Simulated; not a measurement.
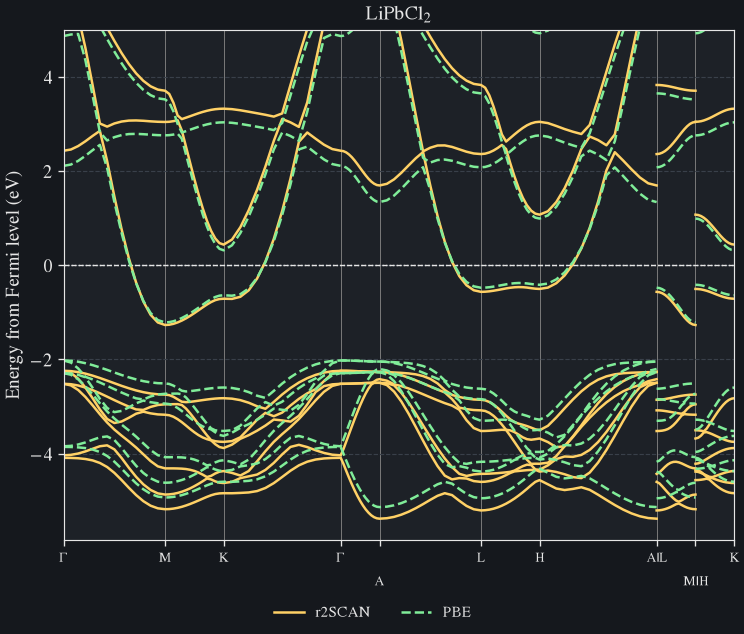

Band structures of LiPbCl2, space group P-6m2, 4 atoms in the cell, by two methods on the same cell. Each is counted from its own Fermi level.

### What changes from one method to the other?

Both give a metal. The 2 bands that come within 1 eV of the Fermi level differ by 0.20 eV on average and by 0.59 eV at most (at A).

Settings. r2SCAN: DFT r2SCAN, scalar-relativistic, plane waves, PAW, no spin polarisation, 12×12×6 k mesh, 500 eV cutoff. PBE: DFT PBE, scalar-relativistic, plane waves, PAW, no spin polarisation, 12×12×6 k mesh, 420 eV cutoff, Gaussian smearing of 0.1 eV.

The structure is an invented one, so it need not be a known or stable phase. The electron count is odd and the run has no spin polarisation, so a magnetic state may lie lower. Spin-orbit coupling is left out, which matters for Pb.

Wall time of the runs with 4 atoms in the input: PBE single point, 2 min; r2SCAN single point, 3.5 min. They ran on one thread of Intel Xeon at 2.5 GHz (Skylake/Cascade Lake). This isn't a like-for-like benchmark. The hosts were shared with other jobs. The program was a development build.
